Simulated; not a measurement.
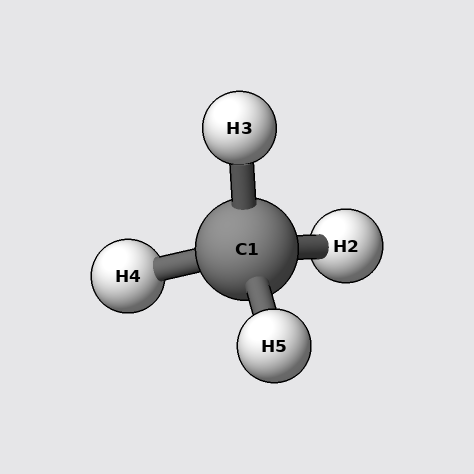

The questions are on Mulliken charges. The geometry was computed by an optimisation with PBE0-D4/def2-TZVP. Level of theory: RKS PBE0-D4/def2-TZVP.

Give the Mulliken charges atom by atom.

| atom | value (e) |
| --- | --- |
| C1 | −0.53 |
| H2 | 0.13 |
| H3 | 0.13 |
| H4 | 0.13 |
| H5 | 0.13 |

Mulliken values depend strongly on the basis set and can even reverse the polarity of a bond.

Run time: the PBE0-D4/def2-TZVP vibrational analysis behind this (5 atoms in its input) needed 1.5 s on 8 threads of Intel Xeon 6975P-C. The host was shared, so the time is rough. The program was a development build.
